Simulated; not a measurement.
# Monolayer of ZrS2, 108 atoms

Aim: the perfect cell at several levels of theory (PBEsol, HSE06 and r²SCAN), as the reference that defects and stacks are counted from.

Method: density functional theory, PAW datasets, plane waves.

### Step 1. Starting point

108 atoms (36 Zr, 72 S); a = 21.797 Å, b = 21.797 Å, c = 18.000 Å, α = 90.00°, β = 90.00°, γ = 120.00°.

The runs, in order: (2) PBEsol single point at the Γ point alone, on 1 × NVIDIA GB300 Max-Q with 8 threads of Arm Neoverse-V2; (3) HSE06 single point at the Γ point alone, on 1 × NVIDIA GB300 Max-Q with 8 threads of Arm Neoverse-V2; (4) r²SCAN single point at the Γ point alone, on 1 × NVIDIA GB300 Max-Q with 8 threads of Arm Neoverse-V2.

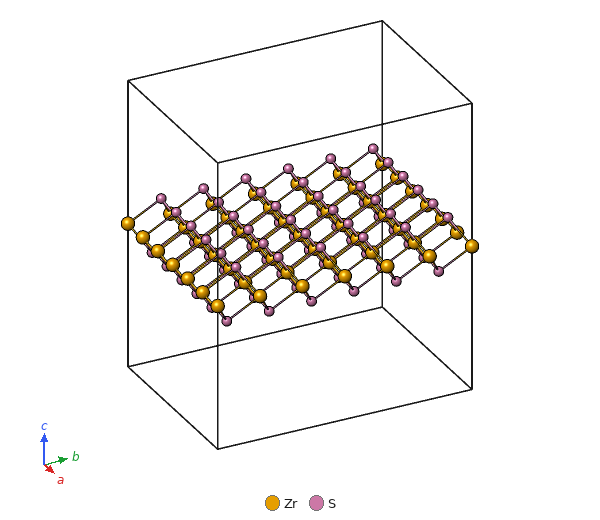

Start, viewed slightly off an axis; zirconium amber, sulfur pink. Atoms on faces are repeated.

### Step 2. Single point with PBEsol

Contents of in.yaml:

```yaml
crystal:
  lattice:
    - [21.796522, 0.000000, 0.000000]
    - [-10.898261, 18.876342, 0.000000]
    - [0.000000, 0.000000, 18.000000]
  atoms:
    - { symbol: Zr, position: [0.000000, 0.000000, 0.500000] }
    - { symbol: Zr, position: [0.000000, 0.166667, 0.500000] }
    - { symbol: Zr, position: [0.000000, 0.333333, 0.500000] }
    - { symbol: Zr, position: [0.000000, 0.500000, 0.500000] }
    - { symbol: Zr, position: [0.000000, 0.666667, 0.500000] }
    - { symbol: Zr, position: [0.000000, 0.833333, 0.500000] }
    - { symbol: Zr, position: [0.166667, 0.000000, 0.500000] }
    - { symbol: Zr, position: [0.166667, 0.166667, 0.500000] }
    - { symbol: Zr, position: [0.166667, 0.333333, 0.500000] }
    - { symbol: Zr, position: [0.166667, 0.500000, 0.500000] }
    - { symbol: Zr, position: [0.166667, 0.666667, 0.500000] }
    - { symbol: Zr, position: [0.166667, 0.833333, 0.500000] }
    - { symbol: Zr, position: [0.333333, 0.000000, 0.500000] }
    - { symbol: Zr, position: [0.333333, 0.166667, 0.500000] }
    - { symbol: Zr, position: [0.333333, 0.333333, 0.500000] }
    - { symbol: Zr, position: [0.333333, 0.500000, 0.500000] }
    - { symbol: Zr, position: [0.333333, 0.666667, 0.500000] }
    - { symbol: Zr, position: [0.333333, 0.833333, 0.500000] }
    - { symbol: Zr, position: [0.500000, 0.000000, 0.500000] }
    - { symbol: Zr, position: [0.500000, 0.166667, 0.500000] }
    - { symbol: Zr, position: [0.500000, 0.333333, 0.500000] }
    - { symbol: Zr, position: [0.500000, 0.500000, 0.500000] }
    - { symbol: Zr, position: [0.500000, 0.666667, 0.500000] }
    - { symbol: Zr, position: [0.500000, 0.833333, 0.500000] }
    - { symbol: Zr, position: [0.666667, 0.000000, 0.500000] }
    - { symbol: Zr, position: [0.666667, 0.166667, 0.500000] }
    - { symbol: Zr, position: [0.666667, 0.333333, 0.500000] }
    - { symbol: Zr, position: [0.666667, 0.500000, 0.500000] }
    - { symbol: Zr, position: [0.666667, 0.666667, 0.500000] }
    - { symbol: Zr, position: [0.666667, 0.833333, 0.500000] }
    - { symbol: Zr, position: [0.833333, 0.000000, 0.500000] }
    - { symbol: Zr, position: [0.833333, 0.166667, 0.500000] }
    - { symbol: Zr, position: [0.833333, 0.333333, 0.500000] }
    - { symbol: Zr, position: [0.833333, 0.500000, 0.500000] }
    - { symbol: Zr, position: [0.833333, 0.666667, 0.500000] }
    - { symbol: Zr, position: [0.833333, 0.833333, 0.500000] }
    - { symbol: S, position: [0.055556, 0.111111, 0.580453] }
    - { symbol: S, position: [0.055556, 0.277778, 0.580453] }
    - { symbol: S, position: [0.055556, 0.444444, 0.580453] }
    - { symbol: S, position: [0.055556, 0.611111, 0.580453] }
    - { symbol: S, position: [0.055556, 0.777778, 0.580453] }
    - { symbol: S, position: [0.055556, 0.944444, 0.580453] }
    - { symbol: S, position: [0.222222, 0.111111, 0.580453] }
    - { symbol: S, position: [0.222222, 0.277778, 0.580453] }
    - { symbol: S, position: [0.222222, 0.444444, 0.580453] }
    - { symbol: S, position: [0.222222, 0.611111, 0.580453] }
    - { symbol: S, position: [0.222222, 0.777778, 0.580453] }
    - { symbol: S, position: [0.222222, 0.944444, 0.580453] }
    - { symbol: S, position: [0.388889, 0.111111, 0.580453] }
    - { symbol: S, position: [0.388889, 0.277778, 0.580453] }
    - { symbol: S, position: [0.388889, 0.444444, 0.580453] }
    - { symbol: S, position: [0.388889, 0.611111, 0.580453] }
    - { symbol: S, position: [0.388889, 0.777778, 0.580453] }
    - { symbol: S, position: [0.388889, 0.944444, 0.580453] }
    - { symbol: S, position: [0.555556, 0.111111, 0.580453] }
    - { symbol: S, position: [0.555556, 0.277778, 0.580453] }
    - { symbol: S, position: [0.555556, 0.444444, 0.580453] }
    - { symbol: S, position: [0.555556, 0.611111, 0.580453] }
    - { symbol: S, position: [0.555556, 0.777778, 0.580453] }
    - { symbol: S, position: [0.555556, 0.944444, 0.580453] }
    - { symbol: S, position: [0.722222, 0.111111, 0.580453] }
    - { symbol: S, position: [0.722222, 0.277778, 0.580453] }
    - { symbol: S, position: [0.722222, 0.444444, 0.580453] }
    - { symbol: S, position: [0.722222, 0.611111, 0.580453] }
    - { symbol: S, position: [0.722222, 0.777778, 0.580453] }
    - { symbol: S, position: [0.722222, 0.944444, 0.580453] }
    - { symbol: S, position: [0.888889, 0.111111, 0.580453] }
    - { symbol: S, position: [0.888889, 0.277778, 0.580453] }
    - { symbol: S, position: [0.888889, 0.444444, 0.580453] }
    - { symbol: S, position: [0.888889, 0.611111, 0.580453] }
    - { symbol: S, position: [0.888889, 0.777778, 0.580453] }
    - { symbol: S, position: [0.888889, 0.944444, 0.580453] }
    - { symbol: S, position: [0.111111, 0.055556, 0.419547] }
    - { symbol: S, position: [0.111111, 0.222222, 0.419547] }
    - { symbol: S, position: [0.111111, 0.388889, 0.419547] }
    - { symbol: S, position: [0.111111, 0.555556, 0.419547] }
    - { symbol: S, position: [0.111111, 0.722222, 0.419547] }
    - { symbol: S, position: [0.111111, 0.888889, 0.419547] }
    - { symbol: S, position: [0.277778, 0.055556, 0.419547] }
    - { symbol: S, position: [0.277778, 0.222222, 0.419547] }
    - { symbol: S, position: [0.277778, 0.388889, 0.419547] }
    - { symbol: S, position: [0.277778, 0.555556, 0.419547] }
    - { symbol: S, position: [0.277778, 0.722222, 0.419547] }
    - { symbol: S, position: [0.277778, 0.888889, 0.419547] }
    - { symbol: S, position: [0.444444, 0.055556, 0.419547] }
    - { symbol: S, position: [0.444444, 0.222222, 0.419547] }
    - { symbol: S, position: [0.444444, 0.388889, 0.419547] }
    - { symbol: S, position: [0.444444, 0.555556, 0.419547] }
    - { symbol: S, position: [0.444444, 0.722222, 0.419547] }
    - { symbol: S, position: [0.444444, 0.888889, 0.419547] }
    - { symbol: S, position: [0.611111, 0.055556, 0.419547] }
    - { symbol: S, position: [0.611111, 0.222222, 0.419547] }
    - { symbol: S, position: [0.611111, 0.388889, 0.419547] }
    - { symbol: S, position: [0.611111, 0.555556, 0.419547] }
    - { symbol: S, position: [0.611111, 0.722222, 0.419547] }
    - { symbol: S, position: [0.611111, 0.888889, 0.419547] }
    - { symbol: S, position: [0.777778, 0.055556, 0.419547] }
    - { symbol: S, position: [0.777778, 0.222222, 0.419547] }
    - { symbol: S, position: [0.777778, 0.388889, 0.419547] }
    - { symbol: S, position: [0.777778, 0.555556, 0.419547] }
    - { symbol: S, position: [0.777778, 0.722222, 0.419547] }
    - { symbol: S, position: [0.777778, 0.888889, 0.419547] }
    - { symbol: S, position: [0.944444, 0.055556, 0.419547] }
    - { symbol: S, position: [0.944444, 0.222222, 0.419547] }
    - { symbol: S, position: [0.944444, 0.388889, 0.419547] }
    - { symbol: S, position: [0.944444, 0.555556, 0.419547] }
    - { symbol: S, position: [0.944444, 0.722222, 0.419547] }
    - { symbol: S, position: [0.944444, 0.888889, 0.419547] }
kpoints:
  mp_grid: { grid: [1, 1, 1] }
hamiltonian:
  xc: pbesol
scf:
  occupations: { method: fermi_dirac, width: 0.01 }
output:
  forces: true
  eigenvalues: true
  stress: true
  populations: true
  eigenstates: { kpoints: [[0, 0, 0]], e_range: [-6.0, 6.0], localisation: true }
```

On the command line:

```sh
> dft run in.yaml --threads 8 --pin off --max-ram 118750MiB --runs-dir r --events-out ev --progress --plain --backend cuda --devices 0,
```

The log of this run was not kept. Its report gave:

| item | value |
| --- | --- |
| plane waves | 144763 |
| k points | 1 |
| bands | 540 |
| electrons | 864 |
| SCF iterations | 8 |
| free energy (eV) | -212511.6826 |
| E at zero smearing (eV) | -212511.6826 |
| Fermi energy (eV) | -1.473 |
| largest force (eV/Å) | 0.013 on atom 37 |
| pressure (GPa) | 0.03 |

It took 16 s on 1 × NVIDIA GB300 Max-Q with 8 threads of Arm Neoverse-V2, shared host; peak host memory 5.6 GiB.

Spacing of the frontier levels at the Γ point alone: 1.03 eV (-1.986 to -0.957 eV).

The states next to the gap (eigenstates.tsv), from the top filled level:

```
level (eV)  spin  filling  atoms sharing it  main element  its share  largest atom
      0.00  both     2.00              80.8             S       0.94             –
      0.00  both     2.00              80.8             S       0.94             –
      1.03  both     0.00              84.9            Zr       0.58             –
      1.03  both     0.00              84.9            Zr       0.58             –
      1.03  both     0.00              84.9            Zr       0.58             –
      1.21  both     0.00              55.9            Zr       0.60             –
      1.21  both     0.00              63.0            Zr       0.60             –
      1.21  both     0.00              63.4            Zr       0.60             –
```

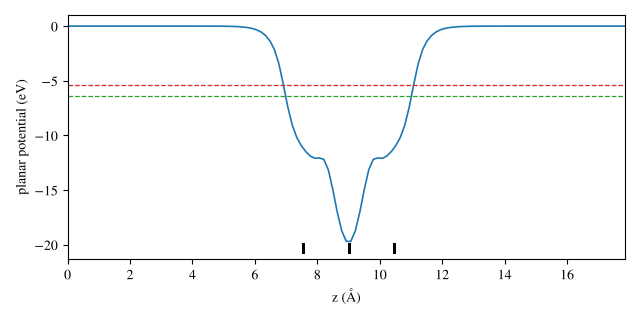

Planar mean of the electrostatic potential energy along c, from the vacuum level; ticks mark the atoms, dashed lines the top filled and lowest empty levels.

The top filled level lies 6.38 eV and the lowest empty level 5.35 eV below the vacuum level.

### Step 3. HSE06 on the same atoms

Changes to in.yaml since step 2:

```diff
@@ -117,3 +117,3 @@
 hamiltonian:
-  xc: pbesol
+  xc: hse06
 scf:
@@ -123,3 +123,2 @@
   eigenvalues: true
-  stress: true
   populations: true
```

On the command line:

```sh
> dft run in.yaml --threads 8 --pin off --max-ram 118750MiB --runs-dir r --events-out ev --progress --plain --backend cuda --devices 0,
```

Only the run's report was kept, not its log:

```csv
item,value
plane waves,144763
k points,1
bands,540
electrons,864
SCF iterations,17
outer exchange loops,2
free energy (eV),-215866.4169
E at zero smearing (eV),-215866.4169
Fermi energy (eV),-1.622
largest force (eV/Å),0.062 on atom 37
```

It took 5.4 min on 1 × NVIDIA GB300 Max-Q with 8 threads of Arm Neoverse-V2, shared host; peak host memory 22 GiB.

At the Γ point alone the filled levels end at -2.575 eV and the empty ones begin at -0.664 eV, a spacing of 1.91 eV.

Frontier states and how far they spread:

```csv
level (eV),spin,filling,atoms sharing it,main element,its share,largest atom
0.00,both,2.00,81.3,S,0.94,–
0.00,both,2.00,81.3,S,0.94,–
1.91,both,0.00,80.1,Zr,0.59,–
1.91,both,0.00,80.5,Zr,0.59,–
1.91,both,0.00,80.9,Zr,0.59,–
2.12,both,0.00,61.8,Zr,0.61,–
2.12,both,0.00,66.9,Zr,0.61,–
2.12,both,0.00,68.5,Zr,0.61,–
```

The top filled level lies 7.02 eV and the lowest empty level 5.11 eV below the vacuum level.

### Step 4. r²SCAN on the same atoms

Changes to in.yaml since step 3:

```diff
@@ -117,3 +117,3 @@
 hamiltonian:
-  xc: hse06
+  xc: r2scan
 scf:
```

On the command line:

```sh
> dft run in.yaml --threads 8 --pin off --max-ram 118750MiB --runs-dir r --events-out ev --progress --plain --backend cuda --devices 0,
```

From the report of the run (the log itself wasn't saved):

```
                   item             value
            plane waves            187979
               k points                 1
                  bands               540
              electrons               864
         SCF iterations                 8
       free energy (eV)      -216430.7014
E at zero smearing (eV)      -216430.7014
      Fermi energy (eV)            -1.551
   largest force (eV/Å)  0.170 on atom 37
```

Run time: 30 s. Hardware: 1 × NVIDIA GB300 Max-Q with 8 threads of Arm Neoverse-V2, shared host; peak host memory 14 GiB.

Top filled level -2.264 eV, lowest empty level -0.833 eV: 1.43 eV apart at the Γ point alone.

Frontier states and how far they spread:

| level (eV) | spin | filling | atoms sharing it | main element | its share | largest atom |
| --- | --- | --- | --- | --- | --- | --- |
| 0.00 | both | 2.00 | 81.0 | S | 0.94 | – |
| 0.00 | both | 2.00 | 81.0 | S | 0.94 | – |
| 1.43 | both | 0.00 | 81.4 | Zr | 0.60 | – |
| 1.43 | both | 0.00 | 81.5 | Zr | 0.60 | – |
| 1.43 | both | 0.00 | 82.2 | Zr | 0.60 | – |
| 1.63 | both | 0.00 | 54.4 | Zr | 0.61 | – |
| 1.63 | both | 0.00 | 56.8 | Zr | 0.61 | – |
| 1.63 | both | 0.00 | 56.9 | Zr | 0.61 | – |

The top filled level lies 6.71 eV and the lowest empty level 5.28 eV below the vacuum level.

### Step 5. What came out

```
 level           time  top filled to lowest empty (eV)  top filled below vacuum (eV)  energy (eV/atom)  pressure (GPa)
PBEsol     16 s (GPU)                             1.03                          6.38        -1967.7008            0.03
 HSE06  5.4 min (GPU)                             1.91                          7.02        -1998.7631               -
r²SCAN     30 s (GPU)                             1.43                          6.71        -2003.9880               -
```

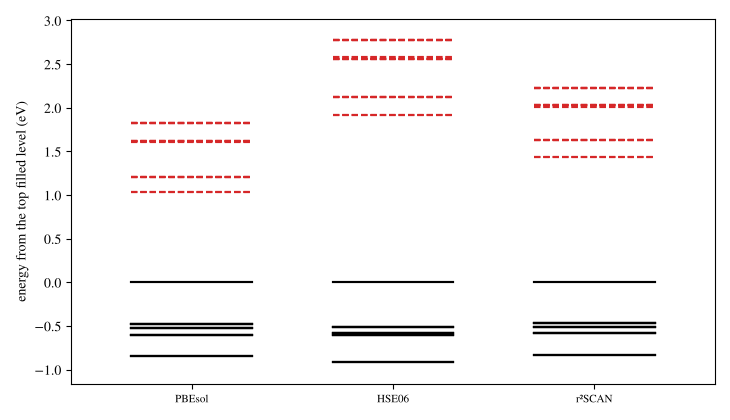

Levels near the gap by PBEsol, HSE06, r²SCAN: filled black, empty red and dashed.

**In words.** At the same k points, PBEsol gives a spacing 0.88 eV smaller and r²SCAN gives a spacing 0.48 eV smaller than the 1.91 eV of HSE06. The HSE06 single point took about 20 times as long as the PBEsol one on the same kind of device. With one k point the spacing samples only the states that fold onto it, so it can exceed the gap over the zone.
